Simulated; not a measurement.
# EuCl2: further runs on a relaxed guess, part 2 of 2

This session takes a relaxed cell of EuCl2 and sets out to see whether it has a gap, which orbitals make up the states near it and how charge is shared, tighten the relaxation and test it by its phonons.

DFT PBE, scalar-relativistic, plane waves, PAW.

### 5 Force constants and dispersion

Contents of input.yaml:

```yaml
crystal:
  lattice:
    - [0.0, 3.49543529, 3.49543529]
    - [3.49543529, 0.0, 3.49543529]
    - [3.49543529, 3.49543529, 0.0]
  atoms:
    - { symbol: Eu, position: [0.5, 0.5, 0.5], spin: 7.57 }
    - { symbol: Cl, position: [0.25, 0.25, 0.25] }
    - { symbol: Cl, position: [0.75, 0.75, 0.75] }
basis:
  ecutwfc: 420
kpoints:
  mp_grid: { grid: [8, 8, 8] }
hamiltonian:
  xc: pbe
scf:
  occupations: { method: gaussian, width: 0.02 }
output:
  eigenvalues: true
  populations: true
magnetization:
  spin_polarized: true
phonons:
  method: dfpt
  dielectric: true
  rigid_motions: translations
  eigenvectors: true
  qmesh: [2, 2, 2]
  temperatures: { t_max: 1000, t_step: 100 }
  qpath:
    path:
      - [[0.0, 0.0, 0.0], [0.5, 0.0, 0.5], [0.625, 0.25, 0.625]]
      - [[0.375, 0.375, 0.75], [0.0, 0.0, 0.0], [0.5, 0.5, 0.5], [0.5, 0.25, 0.75], [0.5, 0.0, 0.5]]
    npoints: 8
```

Run with:

```console
dft run input.yaml --threads 1 --pin off --max-ram 2048MiB --backend cpu --events-out ev --progress --plain --runs-dir out
```

The log of the run:

```text
Warning: where an SCF of this run starts from atoms to list the orders of its open shells, Eu (site 0, from 0) starts with 6.32 μB on its 4f shell and 0.68 μB on its 5d shell, in the place of the 7.57 μB that the deck gives it: its open shells can hold no more by Hund's first rule. To start from spheres of the given moment, type scf.initial_density.shell_occupations: []
Warning: phonons: the dynamical matrix that this run interpolates holds no multipole term above the dipole-dipole one, and a site of this crystal is no centre of inversion, so its interpolated transverse optical and acoustic branches and sound speeds can stay off near Gamma, and the density of states and the thermodynamics with them. What a run solves at a wave vector of phonons.qpoints, Gamma apart, where the deck admits one, is free of this, and under fd what a larger phonons.supercell samples
Warning: RAYON_NUM_THREADS=1 ignored (pool sized by the plan → 1); use --threads N
Eu: projections on atomic orbitals take those of the free atom [Kr 4d10] 4f7 5s2 5p6 5d0 6s2, of charge +0.00 (hamiltonian.pseudopotentials.projection_atoms); the dataset's partial waves leave at most 1.0e-3 of an orbital's norm unspanned inside its sphere
Engine: dft, aarch64-unknown-linux-gnu
Pseudopotentials: kind: paw
Pseudopotential: Eu, paw, valence charge 17, recommended cutoff 420 eV (normal), Eu.paw
Pseudopotential: Cl, paw, valence charge 7, recommended cutoff 420 eV (normal), Cl.paw
Functional definition: PBE
  parameter kappa = 0.804
  parameter beta = 0.06672455060314922
  exchange = pbe_x(kappa = kappa, mu = beta*pi^2/3)
  correlation = pbe_c(beta = beta)
Crystal: 3 atoms, lattice volume = 85.415 Å³
Basis set: ecut = 420 eV, 1687 PW (Γ), exchange–correlation on 72×72×72 points (8 copies of the dense FFT grid, shifted against one another)
Bands: 24, of which v1, the nominal top of the filled ones, is band 16 counted from 1 (15 counted from 0)
Symmetry: 48 space group operations
Space group: Fm-3m (ITA 225), of the structure as read, at distance tolerance 4.4e-5 Å
Magnetic group: BNS 225.116 (UNI 1618), of the structure as read, at distance tolerance 4.4e-5 Å
k-points: 29 of 512
Non-local potential: Eu, projectors of the file, l = 0: 3, l = 1: 2, l = 2: 2, l = 3: 3
Non-local potential: Cl, projectors of the file, l = 0: 2, l = 1: 2, l = 2: 2
PAW form: soft (Blöchl's): semilocal exchange-correlation on the pseudo side does not see the compensation charge
PAW one-centre angular grid: Eu, 590 points (default); XC on 64 Gauss nodes
PAW one-centre angular grid: Cl, 110 points (default); XC on 64 Gauss nodes
Initial density: superposition of atomic densities (chi_scale 0.1, normalization cell)
Starting moments: Σ|m| = 7.57 μB on 1 of 3 sites
Initial wavefunctions: pseudopotential atomic-orbital guess
Functional: x = pbe(κ = 0.804, μ = 0.2195149727645171), c = pbe(β = 0.06672455060314922)
SCF 1 converged in 12 iterations: F = -10932.637655 eV  dr2 = 1.94e-8
a single point of the input's cell can leave the moments in the input for a lower state (scf.lower_state_search): this run first made a single point of its cell. This run's own SCFs start from the density of the state that the single point found, with the moments in the input. The single point stayed on the moments in the input.
k-points: 95 of 512 (irreducible under 4 space group operations, time reversal used)
Initial density: read from a saved state, or passed on in memory by an earlier SCF of this step, an earlier step, the calling program or the single point that the run made first
Stability of the state it starts from, as read at its close in the collinear treatment: not read negative (Ritz values of 1 − χ₀K, real part plus size of imaginary part, from 0.69 to 0.88, by its mixing steps under the symmetry group of the SCF that read it); its run was given moments
Starting moments: Σ|m| = 7.57 μB on 1 of 3 sites; this step starts from the density that it was given
iter 1 solved again at ethr=1.04e-8 eV; its pass at ethr=3.10e-3 eV (dr2=3.22e-6 eV) is discarded
SCF iter   1: F=—  HF=-10932.637655 eV  |F-HF|=—  |Δ(HF+E_count)|=         —  Δρ=3.22e-6 (↑3.22e-6 ↓1.13e-6)  dr2=1.30e-8  dr2_m=1.66e-9  M=7.000 μB ∫|m|=7.069 μB  β_m=0.65  ethr=1.04e-8  ⟨swp⟩=4.2  Hψ=37756  notcnv=0
preconditioner: auto → none  [insulator: Δε(μ)=1.167 eV  Ē_g=12.220 eV  σ=0.020 eV  W_gap=1.00  n_scr=14 (ndim 8)  ℏωp=21.6 eV  f_vac=0.113  D(μ)=0.00/eV (n_scr^D=0)  ε∞_Penn≈4.1]
SCF iter   2: F=—  HF=-10932.637655 eV  |F-HF|=—  |Δ(HF+E_count)|=   9.25e-8  Δρ=1.87e-6 (↑1.87e-6 ↓7.98e-7)  dr2=4.95e-9  dr2_m=3.30e-10  M=7.000 μB ∫|m|=7.069 μB  β_m=0.38  ethr=4.20e-11  ⟨swp⟩=2.4  Hψ=7811  notcnv=0
SCF iter   3: F=—  HF=-10932.637655 eV  |F-HF|=—  |Δ(HF+E_count)|=   3.09e-9  Δρ=7.42e-7 (↑7.42e-7 ↓4.70e-7)  dr2=9.71e-10  dr2_m=1.07e-10  M=7.000 μB ∫|m|=7.069 μB  β_m=0.50  ethr=1.60e-11  ⟨swp⟩=2.0  Hψ=6758  notcnv=0
SCF iter   4: F=—  HF=-10932.637655 eV  |F-HF|=—  |Δ(HF+E_count)|=   7.39e-9  Δρ=1.37e-7 (↑1.33e-7 ↓1.37e-7)  dr2=7.13e-11  dr2_m=7.53e-13  M=7.000 μB ∫|m|=7.069 μB  β_m=0.47  ethr=3.13e-12  ⟨swp⟩=2.1  Hψ=7317  notcnv=0
SCF iter   5: F=-10932.637655 eV  HF=-10932.637655 eV  |F-HF|=1.46e-11  |Δ(HF+E_count)|=  3.93e-10  Δρ=3.14e-8 (↑3.11e-8 ↓3.14e-8)  dr2=3.25e-12  dr2_m=1.20e-13  M=7.000 μB ∫|m|=7.069 μB  ethr=1.00e-12  ⟨swp⟩=4.8  Hψ=19800  notcnv=0
SCF 2 converged in 5 iterations: F = -10932.637655 eV  dr2 = 3.25e-12
DFPT response loops at Γ: preconditioner auto → none (the input reference at scf.mixing.eps_inf says where Resta's filter doesn't serve); β = 0.30; Broyden in place of MSR1
── the response to a field inside a basis, on 8×8×8 k-points: an SCF that follows is theirs, and a resumed run solves both again ──
Bands: 20, of which v1, the nominal top of the filled ones, is band 16 counted from 1 (15 counted from 0)
k-points: 60 of 512 (irreducible under 12 space group operations)
Initial density: handed on by an earlier stage of this run
Initial wavefunctions: pseudopotential atomic-orbital guess (no wavefunctions were taken with the density)
Eigensolver: Dense (120 Hₖ)
SCF iter   1: F=—  HF=-10932.634043 eV  |F-HF|=—  |Δ(HF+E_count)|=         —  Δρ=6.32e-5 (↑6.09e-5 ↓6.32e-5)  dr2=1.57e-6  dr2_m=7.10e-7  M=7.000 μB ∫|m|=7.069 μB  β_m=0.30  ethr=1.00e-1
preconditioner: auto → none  [insulator: Δε(μ)=1.220 eV  Ē_g=12.094 eV  σ=0.020 eV  W_gap=1.00  n_scr=14 (ndim 8)  ℏωp=21.6 eV  f_vac=0.113  D(μ)=0.00/eV (n_scr^D=0)  ε∞_Penn≈4.2]
SCF iter   2: F=—  HF=-10932.634045 eV  |F-HF|=—  |Δ(HF+E_count)|=   1.84e-6  Δρ=4.44e-5 (↑4.44e-5 ↓4.43e-5)  dr2=8.54e-7  dr2_m=4.08e-7  M=7.000 μB ∫|m|=7.069 μB  β_m=0.63  ethr=5.08e-9
SCF iter   3: F=—  HF=-10932.634047 eV  |F-HF|=—  |Δ(HF+E_count)|=   2.10e-6  Δρ=1.71e-5 (↑1.71e-5 ↓5.18e-6)  dr2=3.65e-7  dr2_m=3.50e-8  M=7.000 μB ∫|m|=7.069 μB  β_m=0.49  ethr=2.75e-9
SCF iter   4: F=-10932.634047 eV  HF=-10932.634047 eV  |F-HF|=3.33e-10  |Δ(HF+E_count)|=   1.44e-7  Δρ=2.16e-6 (↑2.16e-6 ↓9.65e-7)  dr2=1.53e-9  dr2_m=9.44e-10  M=7.000 μB ∫|m|=7.069 μB  ethr=1.18e-9
SCF 1 converged in 4 iterations: F = -10932.634047 eV  dr2 = 1.53e-9
DFPT response loops at Γ: mixed as the last ones told, above
NSCF: frozen V_eff on 29 k-points
NSCF: frozen V_eff on 300 k-points
DFPT response loops at q = (0, 0, -0.5) (fractional): preconditioner auto → Resta (q_TF=auto, 2.304 Å⁻¹)  ε∞=7.2 (no band partly filled); β = 1.00, the filter's whole step (`scf.mixing.beta` (0.30) is not read by the response loops at its default; to damp them type it under 1.00, their step now; it binds the ground state too); Broyden in place of MSR1
phonons.qmesh, q = [0.0000, 0.0000, -0.5000]: its response loops start from zero, take more passes and end by a threshold: the memory limit or budget leaves too little room for the subspace of the ground state's own states beside the solves, or none could be made (phonons.method)
NSCF: frozen V_eff on 190 k-points
DFPT response loops at q = (0, -0.5, -0.5) (fractional): mixed as the last ones told, above
SCF converged after 5 iterations
Magnetization: 7.0000 μB (19.0000 up, 12.0000 down)
Absolute magnetization: 7.0688 μB (∫|ρ↑−ρ↓|, with the PAW one-centre terms)
Spin contamination: 0.0062 ħ² per cell (⟨S²⟩ above its minimum at these occupations)
Per-site moments (μB) at R_I (Å): [(6.88278675311441, 1.2486935003501585), (-0.01153872412346208, 1.2486935003501585), (-0.011538724123462085, 1.2486935003501585)]
Free energy (F): -10932.637655 eV
Harris-Foulkes:  -10932.637655 eV  (|F-HF|=1.46e-11)
Internal energy: -10932.637655 eV  (E = F + TS)
E sigma→0 (E₀):  -10932.637655 eV
Fermi energy:    8.551678 eV
--- Per-component energies (eV) ---
  E_band       = -79.365219
  E_kinetic    = 671.004451
  E_local      = -2800.332746  (includes V_loc(G=0)·N_el)
  E_nonlocal   = 540.843188
  E_hartree    = 1089.441507
  E_xc         = -390.914691
  E_vxc        = -446.183065  (∫ρ·V_xc dr)
  E_paw        = -7712.187388  (= ΣΔE_a)
  E_vpaw       = -223.580180  (= ΣTr[D̂ρ^β])
  E_aug_tail   = 0.000180  (compensation charges beyond the density's cutoff)
  E_ewald      = -2330.492156
  E_smearing   = -0.000000  (= −TS)
  E_closure    = -0.000000  (closes the sum)
  Σ components = -10932.637655   (vs F -10932.637655, Δ=0.00e0)
--- Band table (eV; the first three rows and the last of 190) ---
  k-point 0 ↑: bands = ["-33.7149", "-12.5698", "-12.5698", "-12.5698", "-9.2236", "-8.3736", "1.8918", "1.8918", "1.8918", "3.7063", "3.7063", "3.7063", "7.8615", "7.8615", "7.8615", "7.8957", "7.9214", "7.9214", "7.9214", "9.1682", "9.5783", "9.5783", "12.7609", "12.7609"]
  k-point 1 ↑: bands = ["-33.7146", "-12.5947", "-12.5714", "-12.5714", "-9.1586", "-8.4085", "1.9512", "1.9512", "2.0071", "3.5137", "3.6214", "3.6214", "7.8556", "7.8556", "7.8618", "7.8932", "7.9047", "7.9132", "7.9132", "9.5366", "9.7043", "9.7043", "11.9778", "12.4593"]
  k-point 2 ↑: bands = ["-33.7141", "-12.6516", "-12.5753", "-12.5753", "-9.0061", "-8.4873", "2.1132", "2.1132", "2.2818", "3.1054", "3.4080", "3.4080", "7.8412", "7.8412", "7.8512", "7.8624", "7.9053", "7.9053", "7.9097", "9.9532", "9.9532", "10.3137", "11.4301", "12.1736"]
  k-point 94 ↓: bands = ["-30.5680", "-10.5383", "-10.5383", "-10.2764", "-8.4526", "-8.4526", "1.6335", "1.9472", "2.9112", "2.9112", "3.7441", "3.9323", "10.3118", "11.2077", "11.4214", "11.4214", "12.3658", "12.3658", "12.4570", "12.5272", "12.5599", "12.5728", "12.5728", "12.6305"]
--- Phonons (Γ-DFPT): 2 representative perturbations + reference, on 95 of 512 k-points (Σ response iterations 6) ---
  k mesh reduced under 4 symmetry operations, with k and −k counted as one. Each operation leaves every solved perturbation unchanged. A smaller set is not considered because the run solves the response to a homogeneous field
  ASR residual: 5.760e-5 → 0.000e0 eV/Å²; symmetrization residual: 1.903e-6 eV/Å²
  ASR residual per site (eV/Å²): 5.76e-5 1.48e-5 1.48e-5
  Γ frequencies (cm⁻¹): 0.00 0.00 0.00 108.51 108.51 108.51 175.48 175.48 175.48
  ε∞ (high-frequency dielectric tensor):
        3.522004     0.000000     0.000000
        0.000000     3.522004     0.000000
        0.000000     0.000000     3.522004
  ε⁰ (static dielectric tensor: ions relaxed, cell fixed):
       10.402556     0.000000     0.000000
        0.000000    10.402556     0.000000
        0.000000     0.000000    10.402556
  ε⁰ − ε∞ (ionic part):
        6.880552     0.000000     0.000000
        0.000000     6.880552    -0.000000
        0.000000    -0.000000     6.880552
  softest optical mode at Γ: 108.51 cm⁻¹; the repairs (sum rule, projections) moved no ω² at Γ by more than (0.49 cm⁻¹)²
  Born effective charges Z* (e; rows j = field, columns β = displacement):
    site 0:
         2.60731    0.00000   -0.00000
         0.00000    2.60731    0.00000
         0.00000   -0.00000    2.60731
    site 1:
        -1.30365   -0.00000    0.00000
        -0.00000   -1.30365   -0.00000
        -0.00000    0.00000   -1.30365
    site 2:
        -1.30365    0.00000    0.00000
        -0.00000   -1.30365    0.00000
         0.00000   -0.00000   -1.30365
  Z* charge neutrality: 1.345e-3 e pre-enforcement
  solved inside a basis spanned on kpoints, on 8×8×8 k-points, its susceptibility summed on 12×12×12: ε∞ is read to err by 8.4e-3, Z* by 1.8e-2 e (field_mesh: kpoints solves on kpoints); Z* is corrected for what the basis lacks
  optical modes at Γ without the LO–TO term, one row a degenerate level:
      ω (cm⁻¹)  modes    IR ((D/Å)²/amu)
        108.51      3             9.7324
        175.48      3             0.0000
  optical modes at Γ + LO–TO along q̂ = [1.0000, 0.0000, 0.0000]:
      ω (cm⁻¹)  modes    IR ((D/Å)²/amu)
        108.51      2             6.4883
        175.48      3             0.0000
        186.48      1             3.2441
  optical modes at Γ + LO–TO along q̂ = [0.0000, 1.0000, 0.0000]:
      ω (cm⁻¹)  modes    IR ((D/Å)²/amu)
        108.51      2             6.4883
        175.48      3             0.0000
        186.48      1             3.2441
  optical modes at Γ + LO–TO along q̂ = [0.0000, 0.0000, 1.0000]:
      ω (cm⁻¹)  modes    IR ((D/Å)²/amu)
        108.51      2             6.4883
        175.48      3             0.0000
        186.48      1             3.2441
--- Phonons (arbitrary-q DFPT): 3 irreducible q on the 2×2×2 mesh ---
  q = [0.0000, 0.0000, 0.0000] (star 1, of the zone-centre solve; hermiticity 1.37e-6, symmetrization 6.74e-8): 0.00 0.00 0.00 108.51 108.51 108.51 175.48 175.48 175.48
  q = [0.0000, 0.0000, -0.5000] (star 4, 2 solved perturbations on 150 of 512 k-point pairs; hermiticity 1.49e-6, symmetrization 4.11e-12): 47.97 47.97 90.33 139.72 139.72 150.64 150.64 153.13 169.45
  q = [0.0000, -0.5000, -0.5000] (star 3, 4 solved perturbations in 308 linear systems a pass and spin channel, the states on 95 of 512 k-point pairs; hermiticity 3.20e-7, symmetrization 7.96e-13): 53.71 53.71 53.71 93.23 93.23 106.35 176.94 176.94 202.44
  sum rule: each row above includes the acoustic sum rule's correction from the zone centre's row sums; it moved no ω² by more than (0.34 cm⁻¹)²
  mesh force constants: q→R imaginary residual 4.32e-17; ASR residual 5.760e-5 → 0.000e0 eV/Å²; symmetrization residual 2.220e-15 eV/Å²
  interpolated dispersion: 51 rows × 9 modes
  density of states and harmonic sums: on the 16×16×16 q-mesh, interpolated from the force constants of a 2×2×2 supercell (with the dipole–dipole term)
  largest difference from the sums on the solved wave vectors: F 7.86e-2 eV, S 1.11e-4 and C_V 3.22e-5 eV/K
  zero-point energy: 0.065511 eV/cell   skipped modes (ω ≤ 0): 3   left out of the sums: 8.14e-5 of the cell's modes: C_V's classical limit lies that fraction below 3 k_B per atom; for a crystal, a wire or a layer, F and S can be off by more, and a phonons.interpolated_qmesh denser along its periods is the remedy for the sampling
--- Löwdin populations: 3 sites ---
  site symbol       q [e]    m [muB]
     0     Eu     16.4205     7.0215
     1     Cl      7.2657    -0.0158
     2     Cl      7.2657    -0.0158
  spilling = 0.001553 (of n_electrons = 31.000000)
```

Wall time 11 min (1 thread of Arm Neoverse V1, shared host); peak memory 1.5 GiB.

From phbands.tsv, interpolated from the 2×2×2 mesh, the frequencies at the labelled points (cm⁻¹; i: imaginary):

```
point                       frequencies
    X    54 54 54 93 93 106 177 177 202
    U   54 70 70 92 107 112 170 175 196
    K   54 70 70 92 107 112 170 175 196
    L  48 48 90 140 140 151 151 153 170
    W    57 78 80 81 81 144 144 190 190
```

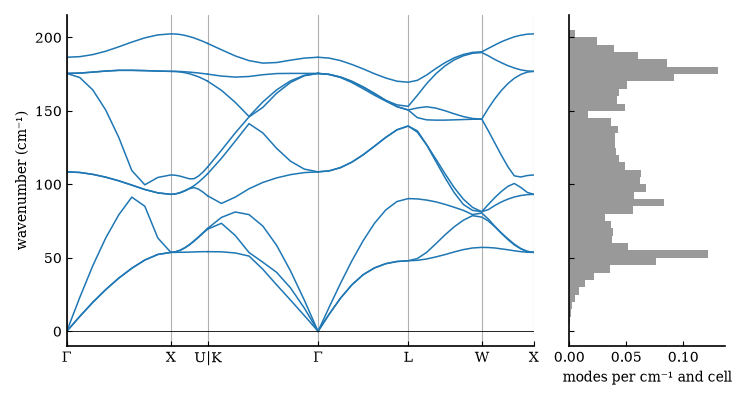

Phonon dispersion and density of states; imaginary frequencies are drawn below zero; the LO field is included.

Harmonic thermodynamics from phthermo.tsv, per atom:

```tsv
T (K)	F_vib (meV)	S (k_B)	C_V (k_B)
0	21.8	0.00	0.00
100	14.2	2.13	2.33
200	-12.6	3.94	2.80
300	-51.9	5.10	2.91
400	-99.6	5.94	2.95
500	-153.8	6.60	2.97
600	-213.1	7.14	2.98
700	-276.6	7.60	2.98
800	-343.9	8.00	2.99
900	-414.4	8.35	2.99
1000	-487.8	8.67	2.99
```

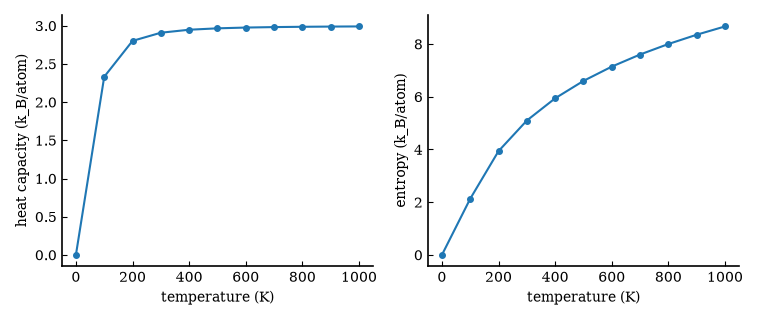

Harmonic heat capacity and entropy; the classical limit of the heat capacity is 3 k_B.

### 6 Outcome

What follows sums up all 2 parts.

| quantity | value |
| --- | --- |
| gap | 1.17 eV, direct on the path |
| Bader charges | Eu +1.58, Cl -0.79 e |
| highest frequency on the q mesh (Γ without the LO field) | 202 cm⁻¹ |
| zero-point energy | 21.8 meV/atom |
| S and C_V at 300 K | 5.10 and 2.91 k_B/atom |

What this shows: The gap is 1.17 eV, with the valence top at X and the conduction bottom at X on the path. Of the projected weight, the top eV of the valence band is Eu 4f (99 %), and the lowest eV of the conduction band Eu 5d (84 %). By Bader's charges (1.6 e at most) the bonding is largely ionic. ELF agrees: its highest values form a closed shell around Cl. The two spin channels have gaps of 1.17 and 5.42 eV. On the 2×2×2 q mesh all modes are real. The q mesh is coarse, so values between its points are rough. At 300 K the heat capacity has reached 97 % of the Dulong–Petit value, so most modes are already excited. Spin-orbit coupling is left out, which matters for the bands of Eu. The open f shell has no Hubbard U here, which places its levels poorly. Other magnetic orders were not searched.
